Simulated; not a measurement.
## Molecular dynamics, with input and output: CH7BO (part 1 of 4)

The run: molecular dynamics of CH7BO. Method and program: RKS B3LYP-D4/cc-pVDZ.

It belongs to a series of runs on one base structure; here: dynamics from the highest image of the converged band. Figures and captions count atoms from 1; the log counts them from 0 in places.

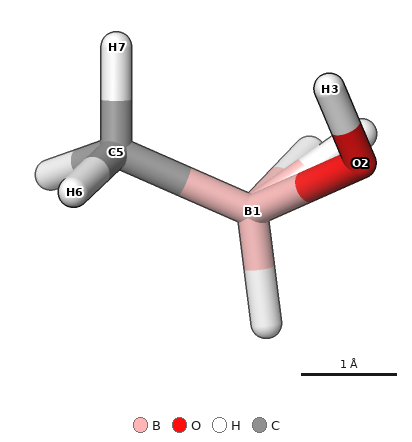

Fig. 1: The structure as given in the input (stick view, seen at a tilt; atoms are numbered from 1 in the order of the input).

### Key numbers

```tsv
quantity	value
outcome	finished
mean temperature over the second half	486 K
trajectory	200 steps, 100 fs
ensemble	nve
temperature in the input	300.0 K
time step	0.5 fs
potential energy (last step)	−3874.0315 eV
mean-field energy (last step)	−3873.8770 eV
largest force (length of the vector) (last step)	1.361 eV/Å
hardware	1 thread of Arm Neoverse V2, 24 GiB of memory available, shared host
wall time	5.9 min
peak memory	0.13 GiB
```

So short a trajectory is not equilibrated.

### Input file
```yaml
crystal:
  periodic: [false, false, false]
  atoms:
    - { symbol: B, position_ang: [-0.006309, 0.220874, 0.095491] }
    - { symbol: O, position_ang: [-0.112517, 0.324139, 1.692293] }
    - { symbol: H, position_ang: [-1.051347, 0.301875, 1.937777] }
    - { symbol: H, position_ang: [1.066154, -0.23845, -0.204731] }
    - { symbol: C, position_ang: [-1.334691, -0.218793, -0.641505] }
    - { symbol: H, position_ang: [-1.522192, -1.294248, -0.463047] }
    - { symbol: H, position_ang: [-2.235585, 0.332906, -0.316673] }
    - { symbol: H, position_ang: [-1.251569, -0.093127, -1.734834] }
    - { symbol: H, position_ang: [0.151975, 1.590225, -0.029435] }
    - { symbol: H, position_ang: [0.033183, 1.355397, 0.959563] }
basis:
  gaussian: { orbitals: cc-pVDZ }
hamiltonian:
  xc: b3lyp
  dispersion: d4
md:
  timestep: 0.5
  n_steps: 200
  ensemble: nve
  temperature: 300.0
  initial_velocities: maxwell_boltzmann
  seed: 6772
```

Command:
```bash
dft run input.yaml --threads 1 --pin off --max-ram 2048MiB --backend cpu --events-out ev --progress --plain --runs-dir out
```

### What the program printed
```
Engine: dft, aarch64-unknown-linux-gnu
Functional definition: B3LYP
  parameter a0 = 0.2
  parameter ax = 0.72
  parameter ac = 0.81
  exchange = (1 - a0 - ax)*slater_x + ax*b88_x + a0*exact_x
  correlation = (1 - ac)*vwn_rpa_c + ac*lyp_c
815 factors; integrals over basis functions are off by at most 3.7e-4 eV
mean field evaluation 1: about -3866.7399 eV, gradient 5.7e1 eV
mean field evaluation 2: about -3860.7271 eV, gradient 7.8e1 eV
mean field evaluation 4: about -3873.7035 eV, gradient 3.1e0 eV
mean field evaluation 8: about -3873.7222 eV, gradient 2.0e-2 eV
mean field -3873.72219369 eV, -142.3566649151 hartree, gradient 2.0e-5 eV, S^2 0.000000; 0 other end points of the search recorded, 0 dependent functions left out
the calculation of the forces begins
reference -3873.72240584 eV, -142.3566727112 hartree; 13, 13 occupied and 64, 64 virtual orbitals, 815 factors
md step     0: t =     0.00 fs  T =   300.0 K  F+E_penalty+E_count = -3873.91053823 eV  E_kin = 0.310224 eV  conserved = -3873.60031423 eV  (23 SCF iters)
these checks for a lower state are left out or cut short: starts, cluster_reference, orbital_swaps, neighbouring_geometries, increment
815 factors; integrals over basis functions are off by at most 3.8e-4 eV
mean field evaluation 16: about -3873.7144 eV, gradient 3.3e-3 eV
mean field -3873.71178064 eV, -142.3562822423 hartree, gradient 1.6e-5 eV, S^2 0.000000; 0 other end points of the search recorded, 0 dependent functions left out
the calculation of the forces begins
reference -3873.71199245 eV, -142.3562900261 hartree; 13, 13 occupied and 64, 64 virtual orbitals, 815 factors
md step     1: t =     0.50 fs  T =   290.3 K  F+E_penalty+E_count = -3873.90036650 eV  E_kin = 0.300188 eV  conserved = -3873.60017853 eV  (25 SCF iters, 3 dispersion substeps)
[... from here on the SCF iterations and repeated set-up lines of each step are left out, up to the last step ...]
md step     2: t =     1.00 fs  T =   263.4 K  F+E_penalty+E_count = -3873.87204656 eV  E_kin = 0.272335 eV  conserved = -3873.59971153 eV  (25 SCF iters, 3 dispersion substeps)
md step     3: t =     1.50 fs  T =   226.2 K  F+E_penalty+E_count = -3873.83301942 eV  E_kin = 0.233954 eV  conserved = -3873.59906533 eV  (25 SCF iters, 3 dispersion substeps)
md step     4: t =     2.00 fs  T =   188.4 K  F+E_penalty+E_count = -3873.79334901 eV  E_kin = 0.194850 eV  conserved = -3873.59849943 eV  (25 SCF iters, 3 dispersion substeps)
md step     5: t =     2.50 fs  T =   158.1 K  F+E_penalty+E_count = -3873.76174806 eV  E_kin = 0.163503 eV  conserved = -3873.59824461 eV  (25 SCF iters, 3 dispersion substeps)
md step     6: t =     3.00 fs  T =   139.0 K  F+E_penalty+E_count = -3873.74213736 eV  E_kin = 0.143776 eV  conserved = -3873.59836179 eV  (25 SCF iters, 3 dispersion substeps)
md step     7: t =     3.50 fs  T =   129.6 K  F+E_penalty+E_count = -3873.73275533 eV  E_kin = 0.134043 eV  conserved = -3873.59871190 eV  (25 SCF iters, 3 dispersion substeps)
md step     8: t =     4.00 fs  T =   124.9 K  F+E_penalty+E_count = -3873.72821602 eV  E_kin = 0.129153 eV  conserved = -3873.59906279 eV  (25 SCF iters, 3 dispersion substeps)
md step     9: t =     4.50 fs  T =   119.7 K  F+E_penalty+E_count = -3873.72299079 eV  E_kin = 0.123755 eV  conserved = -3873.59923578 eV  (25 SCF iters, 3 dispersion substeps)
md step    10: t =     5.00 fs  T =   111.2 K  F+E_penalty+E_count = -3873.71417577 eV  E_kin = 0.114995 eV  conserved = -3873.59918083 eV  (25 SCF iters, 3 dispersion substeps)
md step    11: t =     5.50 fs  T =   100.0 K  F+E_penalty+E_count = -3873.70236018 eV  E_kin = 0.103401 eV  conserved = -3873.59895922 eV  (25 SCF iters, 3 dispersion substeps)
md step    12: t =     6.00 fs  T =    89.1 K  F+E_penalty+E_count = -3873.69077124 eV  E_kin = 0.092088 eV  conserved = -3873.59868321 eV  (24 SCF iters, 3 dispersion substeps)
md step    13: t =     6.50 fs  T =    82.3 K  F+E_penalty+E_count = -3873.68359149 eV  E_kin = 0.085133 eV  conserved = -3873.59845875 eV  (24 SCF iters, 3 dispersion substeps)
md step    14: t =     7.00 fs  T =    83.1 K  F+E_penalty+E_count = -3873.68431561 eV  E_kin = 0.085959 eV  conserved = -3873.59835682 eV  (24 SCF iters, 3 dispersion substeps)
md step    15: t =     7.50 fs  T =    93.0 K  F+E_penalty+E_count = -3873.69460636 eV  E_kin = 0.096203 eV  conserved = -3873.59840365 eV  (24 SCF iters, 3 dispersion substeps)
md step    16: t =     8.00 fs  T =   111.4 K  F+E_penalty+E_count = -3873.71380922 eV  E_kin = 0.115228 eV  conserved = -3873.59858108 eV  (24 SCF iters, 3 dispersion substeps)
md step    17: t =     8.50 fs  T =   135.7 K  F+E_penalty+E_count = -3873.73920000 eV  E_kin = 0.140367 eV  conserved = -3873.59883322 eV  (24 SCF iters, 3 dispersion substeps)
md step    18: t =     9.00 fs  T =   162.3 K  F+E_penalty+E_count = -3873.76688409 eV  E_kin = 0.167798 eV  conserved = -3873.59908655 eV  (24 SCF iters, 3 dispersion substeps)
md step    19: t =     9.50 fs  T =   187.3 K  F+E_penalty+E_count = -3873.79297665 eV  E_kin = 0.193698 eV  conserved = -3873.59927895 eV  (24 SCF iters, 3 dispersion substeps)
md step    20: t =    10.00 fs  T =   208.1 K  F+E_penalty+E_count = -3873.81457476 eV  E_kin = 0.215189 eV  conserved = -3873.59938573 eV  (24 SCF iters, 3 dispersion substeps)
md step    21: t =    10.50 fs  T =   223.1 K  F+E_penalty+E_count = -3873.83014849 eV  E_kin = 0.230728 eV  conserved = -3873.59942089 eV  (24 SCF iters, 3 dispersion substeps)
md step    22: t =    11.00 fs  T =   232.0 K  F+E_penalty+E_count = -3873.83935857 eV  E_kin = 0.239954 eV  conserved = -3873.59940411 eV  (23 SCF iters, 3 dispersion substeps)
md step    23: t =    11.50 fs  T =   235.4 K  F+E_penalty+E_count = -3873.84278314 eV  E_kin = 0.243460 eV  conserved = -3873.59932311 eV  (23 SCF iters, 3 dispersion substeps)
md step    24: t =    12.00 fs  T =   234.9 K  F+E_penalty+E_count = -3873.84207287 eV  E_kin = 0.242931 eV  conserved = -3873.59914214 eV  (23 SCF iters, 3 dispersion substeps)
md step    25: t =    12.50 fs  T =   233.6 K  F+E_penalty+E_count = -3873.84039441 eV  E_kin = 0.241532 eV  conserved = -3873.59886285 eV  (23 SCF iters, 3 dispersion substeps)
md step    26: t =    13.00 fs  T =   235.7 K  F+E_penalty+E_count = -3873.84230821 eV  E_kin = 0.243738 eV  conserved = -3873.59857036 eV  (23 SCF iters, 3 dispersion substeps)
md step    27: t =    13.50 fs  T =   245.7 K  F+E_penalty+E_count = -3873.85245595 eV  E_kin = 0.254058 eV  conserved = -3873.59839755 eV  (24 SCF iters, 3 dispersion substeps)
md step    28: t =    14.00 fs  T =   266.1 K  F+E_penalty+E_count = -3873.87358961 eV  E_kin = 0.275162 eV  conserved = -3873.59842801 eV  (24 SCF iters, 3 dispersion substeps)
md step    29: t =    14.50 fs  T =   296.6 K  F+E_penalty+E_count = -3873.90532372 eV  E_kin = 0.306690 eV  conserved = -3873.59863379 eV  (22 SCF iters, 3 dispersion substeps)
md step    30: t =    15.00 fs  T =   334.2 K  F+E_penalty+E_count = -3873.94452530 eV  E_kin = 0.345622 eV  conserved = -3873.59890356 eV  (24 SCF iters, 3 dispersion substeps)
md step    31: t =    15.50 fs  T =   375.1 K  F+E_penalty+E_count = -3873.98698963 eV  E_kin = 0.387866 eV  conserved = -3873.59912362 eV  (24 SCF iters, 3 dispersion substeps)
md step    32: t =    16.00 fs  T =   415.8 K  F+E_penalty+E_count = -3874.02925627 eV  E_kin = 0.430018 eV  conserved = -3873.59923847 eV  (23 SCF iters, 3 dispersion substeps)
md step    33: t =    16.50 fs  T =   454.5 K  F+E_penalty+E_count = -3874.06929888 eV  E_kin = 0.470039 eV  conserved = -3873.59925973 eV  (23 SCF iters, 3 dispersion substeps)
md step    34: t =    17.00 fs  T =   490.1 K  F+E_penalty+E_count = -3874.10600890 eV  E_kin = 0.506813 eV  conserved = -3873.59919549 eV  (23 SCF iters, 3 dispersion substeps)
md step    35: t =    17.50 fs  T =   523.1 K  F+E_penalty+E_count = -3874.13994710 eV  E_kin = 0.540889 eV  conserved = -3873.59905781 eV  (23 SCF iters, 3 dispersion substeps)
md step    36: t =    18.00 fs  T =   555.6 K  F+E_penalty+E_count = -3874.17339631 eV  E_kin = 0.574524 eV  conserved = -3873.59887244 eV  (23 SCF iters, 3 dispersion substeps)
md step    37: t =    18.50 fs  T =   590.6 K  F+E_penalty+E_count = -3874.20944087 eV  E_kin = 0.610763 eV  conserved = -3873.59867766 eV  (24 SCF iters, 3 dispersion substeps)
md step    38: t =    19.00 fs  T =   631.2 K  F+E_penalty+E_count = -3874.25125269 eV  E_kin = 0.652711 eV  conserved = -3873.59854207 eV  (24 SCF iters, 3 dispersion substeps)
md step    39: t =    19.50 fs  T =   679.3 K  F+E_penalty+E_count = -3874.30101990 eV  E_kin = 0.702471 eV  conserved = -3873.59854931 eV  (25 SCF iters, 3 dispersion substeps)
md step    40: t =    20.00 fs  T =   734.9 K  F+E_penalty+E_count = -3874.35865330 eV  E_kin = 0.759902 eV  conserved = -3873.59875130 eV  (23 SCF iters, 3 dispersion substeps)
md step    41: t =    20.50 fs  T =   794.8 K  F+E_penalty+E_count = -3874.42100822 eV  E_kin = 0.821885 eV  conserved = -3873.59912327 eV  (24 SCF iters, 3 dispersion substeps)
md step    42: t =    21.00 fs  T =   853.7 K  F+E_penalty+E_count = -3874.48230376 eV  E_kin = 0.882745 eV  conserved = -3873.59955923 eV  (24 SCF iters, 3 dispersion substeps)
md step    43: t =    21.50 fs  T =   905.0 K  F+E_penalty+E_count = -3874.53578611 eV  E_kin = 0.935871 eV  conserved = -3873.59991552 eV  (23 SCF iters, 3 dispersion substeps)
md step    44: t =    22.00 fs  T =   943.7 K  F+E_penalty+E_count = -3874.57596077 eV  E_kin = 0.975889 eV  conserved = -3873.60007221 eV  (23 SCF iters, 3 dispersion substeps)
md step    45: t =    22.50 fs  T =   967.5 K  F+E_penalty+E_count = -3874.60045212 eV  E_kin = 1.000473 eV  conserved = -3873.59997886 eV  (22 SCF iters, 3 dispersion substeps)
md step    46: t =    23.00 fs  T =   977.8 K  F+E_penalty+E_count = -3874.61078118 eV  E_kin = 1.011108 eV  conserved = -3873.59967354 eV  (23 SCF iters, 3 dispersion substeps)
md step    47: t =    23.50 fs  T =   979.1 K  F+E_penalty+E_count = -3874.61175724 eV  E_kin = 1.012481 eV  conserved = -3873.59927644 eV  (24 SCF iters, 3 dispersion substeps)
md step    48: t =    24.00 fs  T =   977.3 K  F+E_penalty+E_count = -3874.60958892 eV  E_kin = 1.010635 eV  conserved = -3873.59895401 eV  (24 SCF iters, 3 dispersion substeps)
md step    49: t =    24.50 fs  T =   977.2 K  F+E_penalty+E_count = -3874.60930269 eV  E_kin = 1.010453 eV  conserved = -3873.59884969 eV  (24 SCF iters, 3 dispersion substeps)
md step    50: t =    25.00 fs  T =   980.2 K  F+E_penalty+E_count = -3874.61255829 eV  E_kin = 1.013554 eV  conserved = -3873.59900423 eV  (24 SCF iters, 3 dispersion substeps)
md step    51: t =    25.50 fs  T =   984.2 K  F+E_penalty+E_count = -3874.61703111 eV  E_kin = 1.017704 eV  conserved = -3873.59932760 eV  (24 SCF iters, 3 dispersion substeps)
md step    52: t =    26.00 fs  T =   984.6 K  F+E_penalty+E_count = -3874.61776344 eV  E_kin = 1.018114 eV  conserved = -3873.59964898 eV  (24 SCF iters, 3 dispersion substeps)
md step    53: t =    26.50 fs  T =   976.7 K  F+E_penalty+E_count = -3874.60974697 eV  E_kin = 1.009939 eV  conserved = -3873.59980773 eV  (23 SCF iters, 3 dispersion substeps)
md step    54: t =    27.00 fs  T =   958.0 K  F+E_penalty+E_count = -3874.59038561 eV  E_kin = 0.990659 eV  conserved = -3873.59972653 eV  (24 SCF iters, 3 dispersion substeps)
md step    55: t =    27.50 fs  T =   929.6 K  F+E_penalty+E_count = -3874.56071826 eV  E_kin = 0.961283 eV  conserved = -3873.59943569 eV  (24 SCF iters, 3 dispersion substeps)
md step    56: t =    28.00 fs  T =   895.4 K  F+E_penalty+E_count = -3874.52498442 eV  E_kin = 0.925932 eV  conserved = -3873.59905275 eV  (24 SCF iters, 3 dispersion substeps)
md step    57: t =    28.50 fs  T =   860.8 K  F+E_penalty+E_count = -3874.48884375 eV  E_kin = 0.890120 eV  conserved = -3873.59872405 eV  (24 SCF iters, 3 dispersion substeps)
md step    58: t =    29.00 fs  T =   830.3 K  F+E_penalty+E_count = -3874.45715271 eV  E_kin = 0.858602 eV  conserved = -3873.59855071 eV  (24 SCF iters, 3 dispersion substeps)
md step    59: t =    29.50 fs  T =   806.4 K  F+E_penalty+E_count = -3874.43241413 eV  E_kin = 0.833870 eV  conserved = -3873.59854409 eV  (24 SCF iters, 3 dispersion substeps)
md step    60: t =    30.00 fs  T =   789.0 K  F+E_penalty+E_count = -3874.41457318 eV  E_kin = 0.815932 eV  conserved = -3873.59864144 eV  (24 SCF iters, 3 dispersion substeps)
md step    61: t =    30.50 fs  T =   776.7 K  F+E_penalty+E_count = -3874.40194117 eV  E_kin = 0.803177 eV  conserved = -3873.59876445 eV  (24 SCF iters, 3 dispersion substeps)
md step    62: t =    31.00 fs  T =   767.4 K  F+E_penalty+E_count = -3874.39239431 eV  E_kin = 0.793526 eV  conserved = -3873.59886866 eV  (24 SCF iters, 3 dispersion substeps)
md step    63: t =    31.50 fs  T =   759.3 K  F+E_penalty+E_count = -3874.38410184 eV  E_kin = 0.785150 eV  conserved = -3873.59895172 eV  (24 SCF iters, 3 dispersion substeps)
md step    64: t =    32.00 fs  T =   751.0 K  F+E_penalty+E_count = -3874.37562854 eV  E_kin = 0.776600 eV  conserved = -3873.59902849 eV  (24 SCF iters, 3 dispersion substeps)
md step    65: t =    32.50 fs  T =   741.4 K  F+E_penalty+E_count = -3874.36575083 eV  E_kin = 0.766649 eV  conserved = -3873.59910198 eV  (24 SCF iters, 3 dispersion substeps)
md step    66: t =    33.00 fs  T =   729.4 K  F+E_penalty+E_count = -3874.35341468 eV  E_kin = 0.754264 eV  conserved = -3873.59915105 eV  (24 SCF iters, 3 dispersion substeps)
md step    67: t =    33.50 fs  T =   714.5 K  F+E_penalty+E_count = -3874.33802598 eV  E_kin = 0.738885 eV  conserved = -3873.59914144 eV  (24 SCF iters, 3 dispersion substeps)
md step    68: t =    34.00 fs  T =   697.1 K  F+E_penalty+E_count = -3874.31991519 eV  E_kin = 0.720862 eV  conserved = -3873.59905367 eV  (23 SCF iters, 3 dispersion substeps)
md step    69: t =    34.50 fs  T =   678.5 K  F+E_penalty+E_count = -3874.30057643 eV  E_kin = 0.701668 eV  conserved = -3873.59890842 eV  (24 SCF iters, 3 dispersion substeps)
md step    70: t =    35.00 fs  T =   661.0 K  F+E_penalty+E_count = -3874.28232655 eV  E_kin = 0.683562 eV  conserved = -3873.59876473 eV  (24 SCF iters, 3 dispersion substeps)
md step    71: t =    35.50 fs  T =   646.7 K  F+E_penalty+E_count = -3874.26742023 eV  E_kin = 0.668735 eV  conserved = -3873.59868552 eV  (24 SCF iters, 3 dispersion substeps)
md step    72: t =    36.00 fs  T =   636.7 K  F+E_penalty+E_count = -3874.25712100 eV  E_kin = 0.658425 eV  conserved = -3873.59869613 eV  (23 SCF iters, 3 dispersion substeps)
md step    73: t =    36.50 fs  T =   631.0 K  F+E_penalty+E_count = -3874.25130308 eV  E_kin = 0.652526 eV  conserved = -3873.59877742 eV  (24 SCF iters, 3 dispersion substeps)
md step    74: t =    37.00 fs  T =   628.4 K  F+E_penalty+E_count = -3874.24869208 eV  E_kin = 0.649799 eV  conserved = -3873.59889328 eV  (24 SCF iters, 3 dispersion substeps)
md step    75: t =    37.50 fs  T =   627.0 K  F+E_penalty+E_count = -3874.24738877 eV  E_kin = 0.648378 eV  conserved = -3873.59901116 eV  (24 SCF iters, 3 dispersion substeps)
md step    76: t =    38.00 fs  T =   625.0 K  F+E_penalty+E_count = -3874.24539866 eV  E_kin = 0.646302 eV  conserved = -3873.59909644 eV  (24 SCF iters, 3 dispersion substeps)
md step    77: t =    38.50 fs  T =   621.0 K  F+E_penalty+E_count = -3874.24122258 eV  E_kin = 0.642115 eV  conserved = -3873.59910799 eV  (24 SCF iters, 3 dispersion substeps)
md step    78: t =    39.00 fs  T =   614.6 K  F+E_penalty+E_count = -3874.23452631 eV  E_kin = 0.635506 eV  conserved = -3873.59901983 eV  (24 SCF iters, 3 dispersion substeps)
md step    79: t =    39.50 fs  T =   607.0 K  F+E_penalty+E_count = -3874.22655850 eV  E_kin = 0.627711 eV  conserved = -3873.59884793 eV  (24 SCF iters, 3 dispersion substeps)
md step    80: t =    40.00 fs  T =   600.8 K  F+E_penalty+E_count = -3874.21992480 eV  E_kin = 0.621274 eV  conserved = -3873.59865032 eV  (24 SCF iters, 3 dispersion substeps)
md step    81: t =    40.50 fs  T =   598.8 K  F+E_penalty+E_count = -3874.21771033 eV  E_kin = 0.619211 eV  conserved = -3873.59849963 eV  (24 SCF iters, 3 dispersion substeps)
md step    82: t =    41.00 fs  T =   603.3 K  F+E_penalty+E_count = -3874.22234819 eV  E_kin = 0.623895 eV  conserved = -3873.59845293 eV  (24 SCF iters, 3 dispersion substeps)
md step    83: t =    41.50 fs  T =   615.2 K  F+E_penalty+E_count = -3874.23470094 eV  E_kin = 0.636165 eV  conserved = -3873.59853598 eV  (24 SCF iters, 3 dispersion substeps)
md step    84: t =    42.00 fs  T =   633.3 K  F+E_penalty+E_count = -3874.25362247 eV  E_kin = 0.654881 eV  conserved = -3873.59874171 eV  (24 SCF iters, 3 dispersion substeps)
md step    85: t =    42.50 fs  T =   654.7 K  F+E_penalty+E_count = -3874.27604687 eV  E_kin = 0.677012 eV  conserved = -3873.59903443 eV  (24 SCF iters, 3 dispersion substeps)
md step    86: t =    43.00 fs  T =   675.2 K  F+E_penalty+E_count = -3874.29755708 eV  E_kin = 0.698205 eV  conserved = -3873.59935198 eV  (24 SCF iters, 3 dispersion substeps)
md step    87: t =    43.50 fs  T =   690.3 K  F+E_penalty+E_count = -3874.31338848 eV  E_kin = 0.713779 eV  conserved = -3873.59960912 eV  (24 SCF iters, 3 dispersion substeps)
md step    88: t =    44.00 fs  T =   696.3 K  F+E_penalty+E_count = -3874.31978203 eV  E_kin = 0.720069 eV  conserved = -3873.59971258 eV  (24 SCF iters, 3 dispersion substeps)
md step    89: t =    44.50 fs  T =   692.2 K  F+E_penalty+E_count = -3874.31541191 eV  E_kin = 0.715814 eV  conserved = -3873.59959760 eV  (24 SCF iters, 3 dispersion substeps)
md step    90: t =    45.00 fs  T =   679.9 K  F+E_penalty+E_count = -3874.30231248 eV  E_kin = 0.703035 eV  conserved = -3873.59927716 eV  (24 SCF iters, 3 dispersion substeps)
md step    91: t =    45.50 fs  T =   664.1 K  F+E_penalty+E_count = -3874.28558309 eV  E_kin = 0.686714 eV  conserved = -3873.59886931 eV  (24 SCF iters, 3 dispersion substeps)
md step    92: t =    46.00 fs  T =   650.8 K  F+E_penalty+E_count = -3874.27152137 eV  E_kin = 0.672961 eV  conserved = -3873.59856041 eV  (24 SCF iters, 3 dispersion substeps)
md step    93: t =    46.50 fs  T =   644.3 K  F+E_penalty+E_count = -3874.26479236 eV  E_kin = 0.666289 eV  conserved = -3873.59850306 eV  (24 SCF iters, 3 dispersion substeps)
md step    94: t =    47.00 fs  T =   645.5 K  F+E_penalty+E_count = -3874.26616452 eV  E_kin = 0.667450 eV  conserved = -3873.59871497 eV  (24 SCF iters, 3 dispersion substeps)
md step    95: t =    47.50 fs  T =   651.0 K  F+E_penalty+E_count = -3874.27227591 eV  E_kin = 0.673210 eV  conserved = -3873.59906567 eV  (23 SCF iters, 3 dispersion substeps)
md step    96: t =    48.00 fs  T =   655.9 K  F+E_penalty+E_count = -3874.27761087 eV  E_kin = 0.678247 eV  conserved = -3873.59936423 eV  (24 SCF iters, 3 dispersion substeps)
md step    97: t =    48.50 fs  T =   655.6 K  F+E_penalty+E_count = -3874.27740615 eV  E_kin = 0.677933 eV  conserved = -3873.59947274 eV  (24 SCF iters, 3 dispersion substeps)
```
